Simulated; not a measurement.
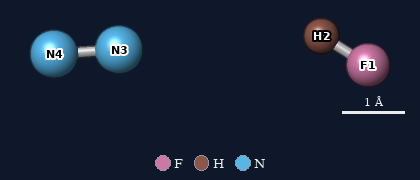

**Figure 1.** The structure as given in the input (ball-and-stick view, seen on its broad side; atoms are numbered from 1 in the order of the input). Bond lengths as drawn: F–H 0.90 Å and N–N 1.07 Å.

**What a change does: single-point calculation on N2HF**

System: N2HF.
Method of run 1: RHF/def2-TZVPD.

Text and figures count atoms from 1; the logs count them from 0 in places.

### The input, run 1
```yaml
crystal:
  periodic: [false, false, false]
  atoms:
    - { symbol: F, position_ang: [-0.157319, -0.701677, -2.909161] }
    - { symbol: H, position_ang: [-0.093132, -0.129745, -2.2147] }
    - { symbol: "N", position_ang: [0.046418, 0.065341, 1.10264] }
    - { symbol: "N", position_ang: [0.091069, 0.127094, 2.165229] }
basis:
  gaussian: { orbitals: def2-TZVPD }
hamiltonian:
  xc: hf
output:
  forces: true
```

Launched with:
```bash
dft run input.yaml --threads 1 --pin off --max-ram 2560MiB --backend cpu --events-out ev --progress --plain --runs-dir out
```

Hardware: 1 thread of Arm Neoverse N1, 98 GiB of memory available, shared host.

### Output (run 1)
```
Engine: dft, aarch64-unknown-linux-gnu
Functional definition: HF
  exchange = exact_x
  correlation = 0
683 factors; their error is unknown
mean field evaluation 1: about -5687.4074 eV, gradient 2.7e1 eV
mean field evaluation 2: about -5688.3342 eV, gradient 1.6e1 eV
mean field evaluation 4: about -5688.6371 eV, gradient 4.2e-1 eV
mean field evaluation 8: about -5688.7497 eV, gradient 6.2e-1 eV
mean field evaluation 16: about -5688.7501 eV, gradient 2.1e-5 eV
mean field -5688.75008566 eV, -209.0577096746 hartree, gradient 2.1e-5 eV, S^2 0.000000; 0 other end points of the search recorded, 0 dependent functions left out
the calculation of the forces begins
reference -5688.75008566 eV, -209.0577096746 hartree; 12, 12 occupied and 111, 111 virtual orbitals, 683 factors
Total energy: -5688.75008566 eV, -209.0577096746 hartree
Atom 0 at    -0.157319    -0.701677    -2.909161 Å, force     0.006275     0.061524     0.058219 eV/Å
Atom 1 at    -0.093132    -0.129745    -2.214700 Å, force    -0.005757    -0.065693    -0.037461 eV/Å
Atom 2 at     0.046418     0.065341     1.102640 Å, force    -0.004532     0.005846    -0.128723 eV/Å
Atom 3 at     0.091069     0.127094     2.165229 Å, force     0.004013    -0.001677     0.107964 eV/Å
Dipole moment:     0.028857     0.247692     0.328485 e Å
```

The input of run 2 differs as follows (lines with − go, lines with + come):
```diff
-    - { symbol: F, position_ang: [-0.157319, -0.701677, -2.909161] }
-    - { symbol: H, position_ang: [-0.093132, -0.129745, -2.2147] }
+    - { symbol: F, position_ang: [-0.054559, -0.40769, -0.725622] }
+    - { symbol: H, position_ang: [-0.066028, -0.091854, -1.570382] }
```

Predict how the results change.

With the same method and basis, run 2 lies 39.5 kcal/mol higher. The largest force goes from 0.129 to 5.775 eV/Å.

### Output (run 2)
```
Engine: dft, aarch64-unknown-linux-gnu
Functional definition: HF
  exchange = exact_x
  correlation = 0
683 factors; their error is unknown
mean field evaluation 1: about -5685.6133 eV, gradient 2.8e1 eV
mean field evaluation 2: about -5686.5990 eV, gradient 1.6e1 eV
mean field evaluation 4: about -5686.9237 eV, gradient 1.0e0 eV
mean field evaluation 8: about -5687.0351 eV, gradient 7.7e-2 eV
mean field -5687.03513148 eV, -208.9946862708 hartree, gradient 2.2e-5 eV, S^2 0.000000; 0 other end points of the search recorded, 0 dependent functions left out
the calculation of the forces begins
reference -5687.03513148 eV, -208.9946862708 hartree; 12, 12 occupied and 111, 111 virtual orbitals, 683 factors
Total energy: -5687.03513148 eV, -208.9946862708 hartree
Atom 0 at    -0.054559    -0.407690    -0.725622 Å, force    -0.291294    -1.144934    -5.652761 eV/Å
Atom 1 at    -0.066028    -0.091854    -1.570382 Å, force    -0.030978    -0.298124    -0.297104 eV/Å
Atom 2 at     0.046418     0.065341     1.102640 Å, force     0.303058     1.561472     5.242685 eV/Å
Atom 3 at     0.091069     0.127094     2.165229 Å, force     0.019213    -0.118414     0.707181 eV/Å
Dipole moment:    -0.008785     0.123135    -0.442287 e Å
```

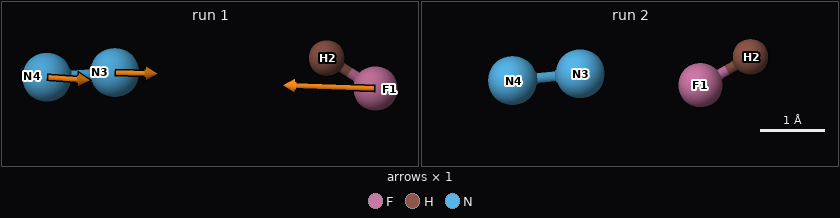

**Figure 2.** The two input geometries at one scale (ball-and-stick view, seen on its broad side). The orange arrows on the first give the shifts of the atoms after the best rigid fit, at true length. The largest move after the best rigid fit is that of F1, 1.49 Å. Largest moves by element: F 1.49 Å, N 0.72 Å, H 0.06 Å.

### The two runs side by side

```csv
quantity,run 1,run 2
outcome,converged,converged
total energy (hartree),−209.057710,−208.994686
largest force (eV/Å),0.129,5.775
basis functions,123,123
wall time (shared host),1.4 s,1.6 s
```
